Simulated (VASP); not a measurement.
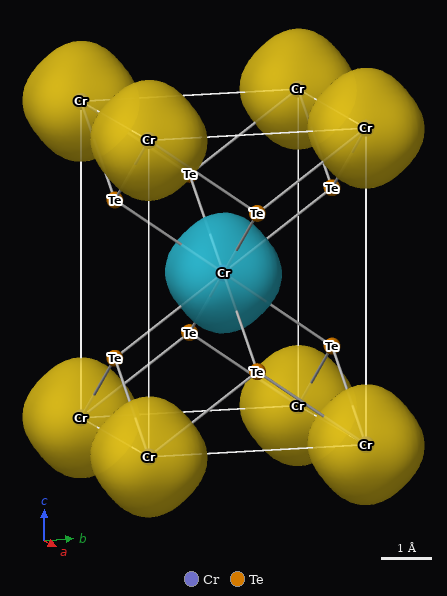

CrTe2. Isosurfaces of the spin density (up minus down) at +0.08 (yellow) and −0.08 e/Å³ (cyan), seen slightly off an axis. Sticks mark near contacts.

Space group Fm-3m; a generated structure, not necessarily the stable one; built by placing these elements on a known structure type; computed pressure about 11 GPa in this cell; spin-polarised.

Theory: VASP Kohn-Sham DFT of a periodic cell, PBE, DFT+U, VASP PAW PBE potentials, recommended in VASP 6.6.1.

In a PAW calculation such maps are meaningful between the atoms, not at the nuclei.

```xyz
6
Lattice="3.2596 -3.2596 0.0000 3.2596 3.2596 0.0000 0.0000 0.0000 6.5192" Properties=species:S:1:pos:R:3 pbc="T T T"
Cr    0.0000    0.0000    0.0000
Cr    3.2596    0.0000    3.2596
Te    1.6298    1.6298    1.6298
Te    1.6298   -1.6298    4.8894
Te    1.6298    1.6298    4.8894
Te    1.6298   -1.6298    1.6298
```

Describe the spin distribution.

The spin density sits on Cr: +3.4 μB and −3.4 μB in one cell of 6 atoms: antiferromagnetic in this solution, which needn't be the ground state, with some nearest magnetic neighbours parallel and some opposed. The cell of the calculation (6 atoms) carries 0.0 μB of net spin moment.

Timing: the PBE+U single point behind this (6 atoms in its input) took 2.8 min (wall time) on one MPI rank of AMD EPYC 9R45 (Zen 5). The command was `mpirun -np 1 vasp_std > vasp.out`. The host was shared, so the time is rough.
